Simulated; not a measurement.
# Ni2N3: one candidate structure, part 2 of 3

Where does Ni2N3 go from the start given, A-type sesquioxide type (P-3m1, No. 164)?

DFT PBE, scalar-relativistic, plane waves, PAW. The steps go on from the part before.

### Step 3. Coarse relaxation

Contents of input.yaml:

```yaml
crystal:
  lattice:
    - [3.088792181, 0.0, 0.0]
    - [-1.5443960905, 2.6749724957, 0.0]
    - [0.0, 0.0, 4.8056589009]
  atoms:
    - { symbol: Ni, position: [0.3333333333, 0.6666666667, 0.245] }
    - { symbol: Ni, position: [0.6666666667, 0.3333333333, 0.755] }
    - { symbol: "N", position: [0.0, 0.0, 0.0] }
    - { symbol: "N", position: [0.3333333333, 0.6666666667, 0.645] }
    - { symbol: "N", position: [0.6666666667, 0.3333333333, 0.355] }
basis:
  ecutwfc: 420
kpoints:
  mp_grid: { grid: [6, 6, 4] }
hamiltonian:
  xc: pbe
scf:
  occupations: { method: gaussian, width: 0.1 }
  lower_state_search: "off"
output:
  forces: true
  stress: true
  eigenvalues: true
relax:
  adjacent_minimum: "off"
  f_tol: 0.04
  max_steps: 70
  cell: { stress_tol: 0.4 }
```

The run is started by

```bash
> dft run input.yaml --threads 1 --pin off --max-ram 2560MiB --backend cpu --events-out ev --progress --plain --runs-dir out
```

The program printed:

```text
Warning: RAYON_NUM_THREADS=1 ignored (pool sized by the plan → 1); use --threads N
Engine: dft, x86_64-unknown-linux-gnu
Pseudopotentials: kind: paw
Pseudopotential: Ni, paw, valence charge 18, recommended cutoff 420 eV (normal), Ni.paw
Pseudopotential: N, paw, valence charge 5, recommended cutoff 420 eV (normal), N.paw
Functional definition: PBE
  parameter kappa = 0.804
  parameter beta = 0.06672455060314922
  exchange = pbe_x(kappa = kappa, mu = beta*pi^2/3)
  correlation = pbe_c(beta = beta)
Crystal: 5 atoms, lattice volume = 39.706 Å³
Basis set: ecut = 420 eV, 761 PW (Γ), exchange–correlation on 48×48×72 points (8 copies of the dense FFT grid, shifted against one another)
Bands: 31, of which v1, the nominal top of the filled ones, is band 26 counted from 1 (25 counted from 0)
Symmetry: 12 space group operations
Space group: P-3m1 (ITA 164), of the structure as read, at distance tolerance 3.4e-5 Å
k-points: 24 of 144
Non-local potential: Ni, projectors of the file, l = 0: 3, l = 1: 2, l = 2: 3, l = 3: 1
Non-local potential: N, projectors of the file, l = 0: 2, l = 1: 2, l = 2: 1
PAW form: soft (Blöchl's): semilocal exchange-correlation on the pseudo side does not see the compensation charge
PAW one-centre angular grid: Ni, 590 points (default); XC on 64 Gauss nodes
PAW one-centre angular grid: N, 110 points (default); XC on 64 Gauss nodes
Initial density: superposition of atomic densities (neutral atoms: chi_scale 0, normalization atom), corrected by the library's trained network
Initial wavefunctions: pseudopotential atomic-orbital guess
Functional: x = pbe(κ = 0.804, μ = 0.2195149727645171), c = pbe(β = 0.06672455060314922)
SCF iter   1: F=—  HF=-12825.189090 eV  |F-HF|=—  |Δ(HF+E_count)|=         —  Δρ=2.44e-2  dr2=2.91e-1  ethr=1.77e-3  ⟨swp⟩=5.6  Hψ=2552  notcnv=0
preconditioner: auto → LDOS  [metal: Δε(μ)=0.043 eV  Ē_g=8.589 eV  σ=0.100 eV  W_gap=0.23  n_scr=22 (ndim 8)  ℏωp=34.9 eV  f_vac=0.012  D(μ)=3.97/eV (n_scr^D=42)  β→1.0]
SCF iter   2: F=—  HF=-12825.156972 eV  |F-HF|=—  |Δ(HF+E_count)|=   3.21e-2  Δρ=6.02e-3  dr2=6.73e-3  ethr=5.71e-4  ⟨swp⟩=2.0  Hψ=1044  notcnv=0  defer=14
SCF iter   3: F=—  HF=-12825.157704 eV  |F-HF|=—  |Δ(HF+E_count)|=   7.32e-4  Δρ=7.83e-3  dr2=1.61e-2  ethr=1.32e-5  ⟨swp⟩=2.0  Hψ=1452  notcnv=0  defer=14
SCF iter   4: F=—  HF=-12825.155559 eV  |F-HF|=—  |Δ(HF+E_count)|=   2.15e-3  Δρ=1.24e-3  dr2=7.77e-4  ethr=1.32e-5  ⟨swp⟩=2.4  Hψ=1201  notcnv=0  defer=14
SCF iter   5: F=—  HF=-12825.155501 eV  |F-HF|=—  |Δ(HF+E_count)|=   5.82e-5  Δρ=8.33e-4  dr2=1.90e-4  ethr=1.52e-6  ⟨swp⟩=2.3  Hψ=1061  notcnv=0  defer=14
SCF iter   6: F=—  HF=-12825.155479 eV  |F-HF|=—  |Δ(HF+E_count)|=   2.20e-5  Δρ=1.69e-4  dr2=7.76e-6  ethr=3.73e-7  ⟨swp⟩=1.1  Hψ=732  notcnv=0  defer=14
SCF iter   7: F=—  HF=-12825.155474 eV  |F-HF|=—  |Δ(HF+E_count)|=   4.62e-6  Δρ=2.57e-5  dr2=1.72e-7  ethr=1.52e-8  ⟨swp⟩=1.4  Hψ=826  notcnv=0  defer=14
SCF iter   8: F=-12825.155474 eV  HF=-12825.155474 eV  |F-HF|=4.47e-10  |Δ(HF+E_count)|=   6.67e-9  Δρ=2.91e-6  dr2=1.77e-9  ethr=1.96e-10  ⟨swp⟩=7.1  Hψ=3110  notcnv=0
SCF 1 converged in 8 iterations: F = -12825.155474 eV  dr2 = 1.77e-9
relax step   1: F+E_penalty+E_count = -12825.15547410 eV  Δ(F+E_penalty+E_count) = +0.000e0 eV  max|allowed force component| = 1.143e0 eV/Å  Δτ_max = 0.0000 Å  P = +27.827 GPa  Ω = 39.706 Å³  (8 SCF iters, dr2 threshold 1.00e-7 eV, accepted)
[... from here on, the SCF cycles and remarks between the steps are left out ...]
relax step   2: F+E_penalty+E_count = -12825.42630040 eV  Δ(F+E_penalty+E_count) = -2.708e-1 eV  max|allowed force component| = 9.287e-1 eV/Å  Δτ_max = 0.0257 Å  P = +12.291 GPa  Ω = 41.684 Å³  energy of the carried Pulay correction = -8.720e-3 eV  (8 SCF iters, dr2 threshold 5.00e-7 eV, accepted)
relax step   3: F+E_penalty+E_count = -12825.53521813 eV  Δ(F+E_penalty+E_count) = -1.089e-1 eV  max|allowed force component| = 6.055e-1 eV/Å  Δτ_max = 0.0185 Å  P = +0.770 GPa  Ω = 43.308 Å³  energy of the carried Pulay correction = -1.557e-2 eV  (8 SCF iters, dr2 threshold 5.00e-7 eV, accepted)
relax step   4: F+E_penalty+E_count = -12825.59125285 eV  Δ(F+E_penalty+E_count) = -5.603e-2 eV  max|allowed force component| = 3.264e-1 eV/Å  Δτ_max = 0.0298 Å  P = -0.844 GPa  Ω = 43.378 Å³  energy of the carried Pulay correction = -1.586e-2 eV  (7 SCF iters, dr2 threshold 5.00e-7 eV, accepted)
relax step   5: F+E_penalty+E_count = -12825.63870625 eV  Δ(F+E_penalty+E_count) = -4.745e-2 eV  max|allowed force component| = 2.200e-1 eV/Å  Δτ_max = 0.0488 Å  P = +0.338 GPa  Ω = 43.037 Å³  energy of the carried Pulay correction = -1.444e-2 eV  (7 SCF iters, dr2 threshold 5.00e-7 eV, accepted)
relax step   6: F+E_penalty+E_count = -12825.64631492 eV  Δ(F+E_penalty+E_count) = -7.609e-3 eV  max|allowed force component| = 1.246e-1 eV/Å  Δτ_max = 0.0130 Å  P = +0.416 GPa  Ω = 43.154 Å³  energy of the carried Pulay correction = -1.493e-2 eV  (7 SCF iters, dr2 threshold 5.00e-7 eV, accepted)
relax step   7: F+E_penalty+E_count = -12825.65062849 eV  Δ(F+E_penalty+E_count) = -4.314e-3 eV  max|allowed force component| = 5.223e-2 eV/Å  Δτ_max = 0.0268 Å  P = +0.881 GPa  Ω = 43.278 Å³  energy of the carried Pulay correction = -1.545e-2 eV  (7 SCF iters, dr2 threshold 5.00e-7 eV, accepted)
relax step   8: F+E_penalty+E_count = -12825.64910672 eV  Δ(F+E_penalty+E_count) = +1.522e-3 eV  max|allowed force component| = 6.700e-2 eV/Å  Δτ_max = 0.0065 Å  P = -1.079 GPa  Ω = 43.557 Å³  energy of the carried Pulay correction = -1.660e-2 eV  (6 SCF iters, dr2 threshold 5.00e-7 eV, rejected (line search))
relax step   9: F+E_penalty+E_count = -12825.65064425 eV  Δ(F+E_penalty+E_count) = -1.576e-5 eV  max|allowed force component| = 3.316e-3 eV/Å  Δτ_max = 0.0022 Å  P = -0.002 GPa  Ω = 43.396 Å³  energy of the carried Pulay correction = -1.593e-2 eV  (8 SCF iters, accepted)
relax step  10: F+E_penalty+E_count = -12825.72623237 eV  Δ(F+E_penalty+E_count) = -7.559e-2 eV  max|allowed force component| = 1.169e-2 eV/Å  Δτ_max = 0.0000 Å  P = +2.205 GPa  Ω = 43.396 Å³  stress off target by 5.64e0 GPa  SCF on the basis re-selected at this cell (its energy is not comparable with the rows above)  (10 SCF iters)
relax step  11: F+E_penalty+E_count = -12825.75593048 eV  Δ(F+E_penalty+E_count) = -2.970e-2 eV  max|allowed force component| = 4.685e-2 eV/Å  Δτ_max = 0.0148 Å  P = +1.975 GPa  Ω = 43.711 Å³  energy of the carried Pulay correction = -9.230e-4 eV  (6 SCF iters, dr2 threshold 5.00e-7 eV, accepted)
relax step  12: F+E_penalty+E_count = -12825.79659705 eV  Δ(F+E_penalty+E_count) = -4.067e-2 eV  max|allowed force component| = 6.080e-2 eV/Å  Δτ_max = 0.0308 Å  P = +1.697 GPa  Ω = 44.304 Å³  energy of the carried Pulay correction = -3.066e-3 eV  (7 SCF iters, dr2 threshold 5.00e-7 eV, accepted)
relax step  13: F+E_penalty+E_count = -12825.83513489 eV  Δ(F+E_penalty+E_count) = -3.854e-2 eV  max|allowed force component| = 5.657e-2 eV/Å  Δτ_max = 0.0471 Å  P = +1.937 GPa  Ω = 45.194 Å³  energy of the carried Pulay correction = -6.959e-3 eV  (7 SCF iters, dr2 threshold 5.00e-7 eV, accepted)
relax step  14: F+E_penalty+E_count = -12825.83401905 eV  Δ(F+E_penalty+E_count) = +1.116e-3 eV  max|allowed force component| = 7.660e-2 eV/Å  Δτ_max = 0.0141 Å  P = -1.539 GPa  Ω = 46.248 Å³  energy of the carried Pulay correction = -1.312e-2 eV  (6 SCF iters, dr2 threshold 5.00e-7 eV, accepted)
relax step  15: F+E_penalty+E_count = -12825.83833549 eV  Δ(F+E_penalty+E_count) = -4.316e-3 eV  max|allowed force component| = 5.316e-2 eV/Å  Δτ_max = 0.0103 Å  P = +0.331 GPa  Ω = 46.005 Å³  energy of the carried Pulay correction = -1.146e-2 eV  (7 SCF iters, dr2 threshold 5.00e-7 eV, accepted)
relax step  16: F+E_penalty+E_count = -12825.83890957 eV  Δ(F+E_penalty+E_count) = -5.741e-4 eV  max|allowed force component| = 1.578e-2 eV/Å  Δτ_max = 0.0040 Å  P = -0.085 GPa  Ω = 46.001 Å³  energy of the carried Pulay correction = -1.145e-2 eV  (6 SCF iters, dr2 threshold 5.00e-7 eV, accepted)
relax step  17: F+E_penalty+E_count = -12825.88534774 eV  Δ(F+E_penalty+E_count) = -4.644e-2 eV  max|allowed force component| = 1.793e-2 eV/Å  Δτ_max = 0.0000 Å  P = +0.810 GPa  Ω = 46.001 Å³  stress off target by 3.14e0 GPa  SCF on the basis re-selected at this cell (its energy is not comparable with the rows above)  (9 SCF iters)
relax step  18: F+E_penalty+E_count = -12825.92642457 eV  Δ(F+E_penalty+E_count) = -4.108e-2 eV  max|allowed force component| = 3.126e-1 eV/Å  Δτ_max = 0.0411 Å  P = -0.516 GPa  Ω = 46.777 Å³  energy of the carried Pulay correction = -2.683e-3 eV  (9 SCF iters, dr2 threshold 5.00e-7 eV, accepted)
relax step  19: F+E_penalty+E_count = -12825.97263984 eV  Δ(F+E_penalty+E_count) = -4.622e-2 eV  max|allowed force component| = 9.804e-1 eV/Å  Δτ_max = 0.0919 Å  P = -1.302 GPa  Ω = 46.732 Å³  energy of the carried Pulay correction = -1.835e-3 eV  (9 SCF iters, dr2 threshold 5.00e-7 eV, accepted)
relax step  20: F+E_penalty+E_count = -12825.98857715 eV  Δ(F+E_penalty+E_count) = -1.594e-2 eV  max|allowed force component| = 5.137e-1 eV/Å  Δτ_max = 0.0478 Å  P = -0.123 GPa  Ω = 47.255 Å³  energy of the carried Pulay correction = -4.315e-3 eV  (10 SCF iters, dr2 threshold 5.00e-7 eV, accepted)
relax step  21: F+E_penalty+E_count = -12826.02059540 eV  Δ(F+E_penalty+E_count) = -3.202e-2 eV  max|allowed force component| = 1.047e-1 eV/Å  Δτ_max = 0.0201 Å  P = -0.334 GPa  Ω = 47.056 Å³  energy of the carried Pulay correction = -3.136e-3 eV  (9 SCF iters, dr2 threshold 5.00e-7 eV, accepted)
relax step  22: F+E_penalty+E_count = -12826.02755662 eV  Δ(F+E_penalty+E_count) = -6.961e-3 eV  max|allowed force component| = 2.348e-1 eV/Å  Δτ_max = 0.0197 Å  P = -0.142 GPa  Ω = 46.569 Å³  energy of the carried Pulay correction = -7.653e-4 eV  (8 SCF iters, dr2 threshold 5.00e-7 eV, accepted)
relax step  23: F+E_penalty+E_count = -12826.02873026 eV  Δ(F+E_penalty+E_count) = -1.174e-3 eV  max|allowed force component| = 1.189e-1 eV/Å  Δτ_max = 0.0171 Å  P = -0.715 GPa  Ω = 46.531 Å³  energy of the carried Pulay correction = -5.334e-4 eV  (9 SCF iters, dr2 threshold 5.00e-7 eV, accepted)
relax step  24: F+E_penalty+E_count = -12826.03088877 eV  Δ(F+E_penalty+E_count) = -2.159e-3 eV  max|allowed force component| = 7.946e-3 eV/Å  Δτ_max = 0.0082 Å  P = +0.415 GPa  Ω = 46.442 Å³  energy of the carried Pulay correction = -1.580e-4 eV  (7 SCF iters, dr2 threshold 5.00e-7 eV, accepted)
relax step  25: F+E_penalty+E_count = -12826.03051659 eV  Δ(F+E_penalty+E_count) = +3.722e-4 eV  max|allowed force component| = 4.675e-3 eV/Å  Δτ_max = 0.0022 Å  P = +0.027 GPa  Ω = 46.569 Å³  energy of the carried Pulay correction = -6.984e-4 eV  (5 SCF iters, dr2 threshold 4.48e-7 eV, accepted)
relax step  26: F+E_penalty+E_count = -12826.05557173 eV  Δ(F+E_penalty+E_count) = -2.506e-2 eV  max|allowed force component| = 1.277e-3 eV/Å  Δτ_max = 0.0000 Å  P = +0.689 GPa  Ω = 46.569 Å³  stress off target by 2.31e0 GPa  SCF on the basis re-selected at this cell (its energy is not comparable with the rows above)  (8 SCF iters)
relax step  27: F+E_penalty+E_count = -12826.06142229 eV  Δ(F+E_penalty+E_count) = -5.851e-3 eV  max|allowed force component| = 1.911e-2 eV/Å  Δτ_max = 0.0156 Å  P = +0.620 GPa  Ω = 47.150 Å³  energy of the carried Pulay correction = -2.259e-3 eV  (7 SCF iters, dr2 threshold 5.00e-7 eV, accepted)
relax step  28: F+E_penalty+E_count = -12826.06096021 eV  Δ(F+E_penalty+E_count) = +4.621e-4 eV  max|allowed force component| = 3.004e-2 eV/Å  Δτ_max = 0.0084 Å  P = +0.130 GPa  Ω = 47.454 Å³  energy of the carried Pulay correction = -3.673e-3 eV  (6 SCF iters, dr2 threshold 5.00e-7 eV, accepted)
relax step  29: F+E_penalty+E_count = -12826.06531257 eV  Δ(F+E_penalty+E_count) = -4.352e-3 eV  max|allowed force component| = 3.122e-2 eV/Å  Δτ_max = 0.0000 Å  P = +0.140 GPa  Ω = 47.454 Å³  stress off target by 4.04e-1 GPa  SCF on the basis re-selected at this cell (its energy is not comparable with the rows above)  (6 SCF iters)
relax step  30: F+E_penalty+E_count = -12826.06436214 eV  Δ(F+E_penalty+E_count) = +9.504e-4 eV  max|allowed force component| = 3.560e-3 eV/Å  Δτ_max = 0.0067 Å  P = -0.112 GPa  Ω = 47.725 Å³  energy of the carried Pulay correction = -1.046e-3 eV  (6 SCF iters, dr2 threshold 4.07e-7 eV, accepted)
relax step  31: F+E_penalty+E_count = -12826.06553427 eV  Δ(F+E_penalty+E_count) = -1.172e-3 eV  max|allowed force component| = 3.936e-3 eV/Å  Δτ_max = 0.0000 Å  P = -0.111 GPa  Ω = 47.725 Å³  stress off target by 2.17e-1 GPa  SCF on the basis re-selected at this cell (its energy is not comparable with the rows above)  (5 SCF iters)
basis re-selected at this cell: Δ(F+E_penalty+E_count) = -1.172e-3 eV, ΔP = +0.002 GPa vs the last step (what re-selecting the basis moved, of the pressure what is left beyond the Pulay correction that the steps carried, after the strain that the cell walked since its last selection, with what the two solves' SCF thresholds leave and, on support functions, any second-order correction that the steps lacked; it is no measure of the basis error at this ecutwfc). This SCF's stress stands 2.17e-1 GPa from its target on what of the cell is left free (relax.cell.stress_tol is 4.00e-1 GPa) and its largest allowed force component is 3.94e-3 eV/Å (relax.f_tol is 4.00e-2 eV/Å): within both
SCF converged after 5 iterations
Free energy (F): -12826.065534 eV
Harris-Foulkes:  -12826.065534 eV  (|F-HF|=1.19e-9)
Internal energy: -12826.049655 eV  (E = F + TS)
E sigma→0 (E₀):  -12826.057595 eV
Entropy (-TS):   -0.015879 eV (-3.176 meV/atom)
Fermi energy:    11.299250 eV
--- Per-component energies (eV) ---
  E_band       = -801.769117
  E_kinetic    = 936.445911
  E_local      = -10554.032776  (includes V_loc(G=0)·N_el)
  E_nonlocal   = 1397.255200
  E_hartree    = 4470.333206
  E_xc         = -346.567030
  E_vxc        = -443.456218  (∫ρ·V_xc dr)
  E_paw        = -3624.637947  (= ΣΔE_a)
  E_vpaw       = -1078.645077  (= ΣTr[D̂ρ^β])
  E_aug_tail   = 0.001164  (compensation charges beyond the density's cutoff)
  E_ewald      = -5104.847384
  E_smearing   = -0.015879  (= −TS)
  E_closure    = 0.000000  (closes the sum)
  Σ components = -12826.065534   (vs F -12826.065534, Δ=0.00e0)
--- Forces (eV/Å), atoms counted from 1 ---
  atom   1  Ni    -0.00000000    -0.00000000     0.00393569
  atom   2  Ni     0.00000000     0.00000000    -0.00393569
  atom   3  N      0.00000000    -0.00000000     0.00000000
  atom   4  N      0.00000000     0.00000000     0.00249721
  atom   5  N     -0.00000000    -0.00000000    -0.00249721
  max |Σ_I F_I| component: 3.70e-17 eV/Å
--- Stress (GPa, compression-positive) ---
       -0.057093       0.000000       0.000000
       -0.000000      -0.057093      -0.000000
        0.000000      -0.000000      -0.217470
  P = ⅓ Tr σ = -0.1106 GPa (-1.106 kbar)
--- Band table (eV; the first three rows and the last of 24) ---
  k-point 0: bands = ["-93.1766", "-93.1757", "-53.5919", "-53.5919", "-53.5908", "-53.5908", "-53.4244", "-53.4118", "-5.7153", "-4.0356", "-2.8716", "5.2452", "6.1774", "6.1774", "6.2476", "6.7728", "6.7728", "8.6565", "8.6565", "8.8838", "8.8838", "9.4896", "10.5801", "11.3700", "11.3700", "12.1884", "13.4292", "13.4292", "14.2833", "14.2833", "19.8299"]
[... 3 lines left out ...]
--- Relaxed structure (26 steps of the walk, 25 accepted, 5 SCFs on fresh bases) ---
  F+E_penalty+E_count = -12826.06553427 eV   max|allowed force component| = 3.936e-3 eV/Å   (the final SCF, on the basis selected at the relaxed cell)
  cell:  # Å, volume = 47.7252 Å³
    - [2.798689090439709, -1.127202818938294e-31, 1.46559996267613e-16]
    - [-1.3993445452198545, 2.4237358496151526, -7.32799981338065e-17]
    - [2.2802354749511563e-16, -9.304527578410187e-32, 7.035701516508798]
  atoms:
    - { symbol: Ni, position: [0.33333333333333326, 0.6666666666666665, 0.18221469458949358] }
    - { symbol: Ni, position: [0.6666666666666665, 0.33333333333333326, 0.8177853054105064] }
    - { symbol: N, position: [9.98834292957266e-34, 1.7825534885286244e-33, -9.204866502099057e-19] }
    - { symbol: N, position: [0.33333333333333326, 0.6666666666666665, 0.6839209404909853] }
    - { symbol: N, position: [0.6666666666666666, 0.33333333333333326, 0.31607905950901477] }
```

Wall time 75 s (1 thread of Intel Xeon Platinum 8488C (Sapphire Rapids), shared host); peak memory 0.39 GiB.

Step by step:

| step | energy from step 1 (eV/cell) | largest force component (eV/Å) | pressure (GPa) | volume (Å³) |
| --- | --- | --- | --- | --- |
| 1 | 0.0000 | 1.1428 | 27.83 | 39.71 |
| 2 | -0.2708 | 0.9287 | 12.29 | 41.68 |
| 3 | -0.3797 | 0.6055 | 0.77 | 43.31 |
| 4 | -0.4358 | 0.3264 | -0.84 | 43.38 |
| 5 | -0.4832 | 0.2200 | 0.34 | 43.04 |
| 6 | -0.4908 | 0.1246 | 0.42 | 43.15 |
| 7 | -0.4952 | 0.0522 | 0.88 | 43.28 |
| 8 | -0.4936 | 0.0670 | -1.08 | 43.56 |
| 9 | -0.4952 | 0.0033 | 0.00 | 43.40 |
| 10 | -0.5708 | 0.0117 | 2.20 | 43.40 |
| 11 | -0.6005 | 0.0468 | 1.97 | 43.71 |
| 12 | -0.6411 | 0.0608 | 1.70 | 44.30 |
| 13 | -0.6797 | 0.0566 | 1.94 | 45.19 |
| 14 | -0.6785 | 0.0766 | -1.54 | 46.25 |
| 15 | -0.6829 | 0.0532 | 0.33 | 46.01 |
| 16 | -0.6834 | 0.0158 | -0.08 | 46.00 |
| 17 | -0.7299 | 0.0179 | 0.81 | 46.00 |
| 18 | -0.7710 | 0.3126 | -0.52 | 46.78 |
| 19 | -0.8172 | 0.9804 | -1.30 | 46.73 |
| 20 | -0.8331 | 0.5137 | -0.12 | 47.25 |
| 21 | -0.8651 | 0.1047 | -0.33 | 47.06 |
| 22 | -0.8721 | 0.2348 | -0.14 | 46.57 |
| 23 | -0.8733 | 0.1189 | -0.72 | 46.53 |
| 24 | -0.8754 | 0.0079 | 0.42 | 46.44 |
| 25 | -0.8750 | 0.0047 | 0.03 | 46.57 |
| 26 | -0.9001 | 0.0013 | 0.69 | 46.57 |
| 27 | -0.9059 | 0.0191 | 0.62 | 47.15 |
| 28 | -0.9055 | 0.0300 | 0.13 | 47.45 |
| 29 | -0.9098 | 0.0312 | 0.14 | 47.45 |
| 30 | -0.9089 | 0.0036 | -0.11 | 47.73 |
| 31 | -0.9101 | 0.0039 | -0.11 | 47.73 |

Step 1 is the start. Steps 10, 17, 26, 29, 31 each repeat the geometry before them on a plane-wave basis chosen anew, so the energy can jump there without any move. Step 8 was tried and not accepted. The walk judges its steps with a correction for the finite basis (Pulay term) that this column leaves out, so accepted steps can climb here and lower ones be refused.

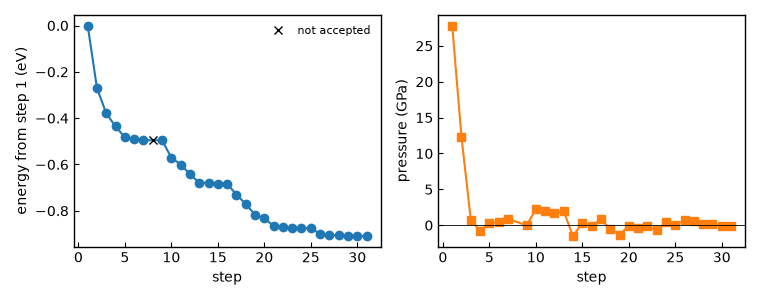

Energy and pressure along the relaxation.

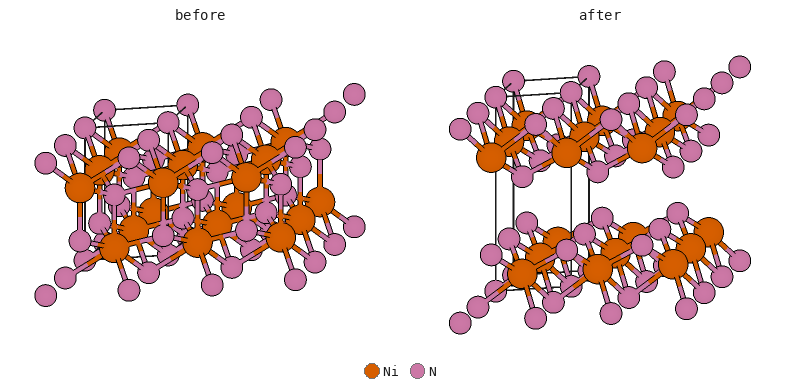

The structure before (left) and after (right) the relaxation, drawn at the same scale.

|  | before | after | change |
| --- | --- | --- | --- |
| a (Å) | 3.089 | 2.799 | -9.4 % |
| b (Å) | 3.089 | 2.799 | -9.4 % |
| c (Å) | 4.806 | 7.036 | +46.4 % |
| volume (Å³/atom) | 7.94 | 9.55 | +20.2 % |
| shortest distance (Å) | 1.860 | 1.870 | +0.6 % |
| space group (0.01 Å) | P-3m1 | P-3m1 | same |

The end holds layers, chains or molecules that no bond joins, and this functional has no dispersion term, so the space between them comes out too large.

Forces and stress were held to the start's 12 operations: a distortion of lower symmetry was not tested.

(Continued in part 3 of 3.)
